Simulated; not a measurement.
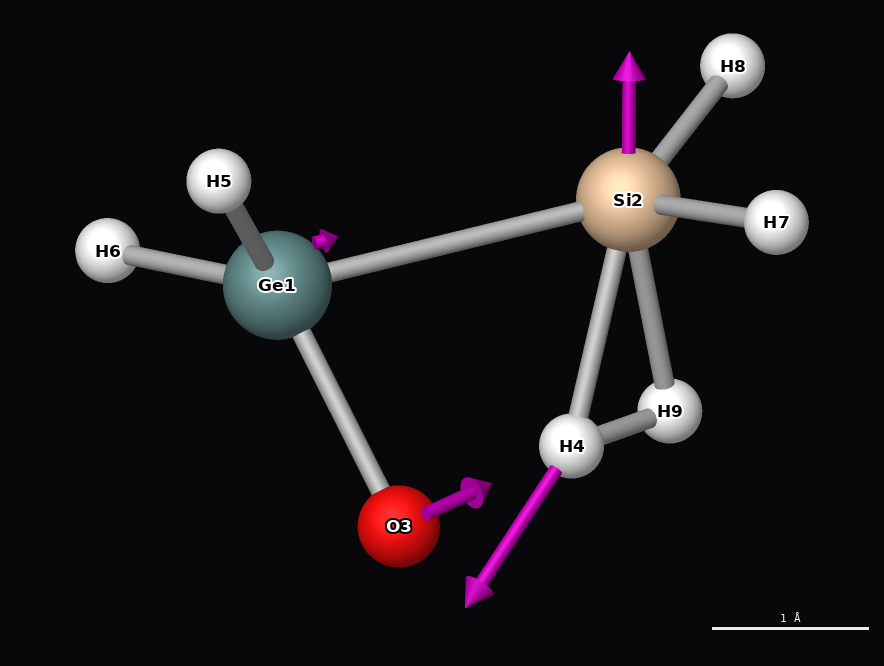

Arrows show the forces on the atoms, 0.3 Å of arrow for 1 eV/Å; forces under a tenth of the largest aren't drawn. Level of theory: PBE0-D4/def2-SVP.

Q: On which atom is the force largest, and how large is it?

A: On H4: 3.72 eV/Å.

Q: Which bond do the forces act along most?

A: Si2–H4, now 1.633 Å: the forces push its atoms apart, so a first step downhill lengthens it.

List the force components in the frame of the picture (x right, y up, z towards the viewer), in eV/Å.

```csv
atom,Fx,Fy,Fz
Ge1,0.51,0.14,−0.17
Si2,0.02,2.20,0.31
O3,1.43,0.66,−1.18
H4,−1.96,−2.99,1.03
H5,0.00,0.00,0.00
H6,0.00,0.00,0.00
H7,0.00,0.00,0.00
H8,0.00,0.00,0.00
H9,0.00,0.00,0.00
```

Cost: the PBE0-D4/def2-SVP run behind this (9 atoms in its input) took 45 s of wall time on 4 threads of Arm Neoverse V1. The host was shared with other jobs. The program was a development build.
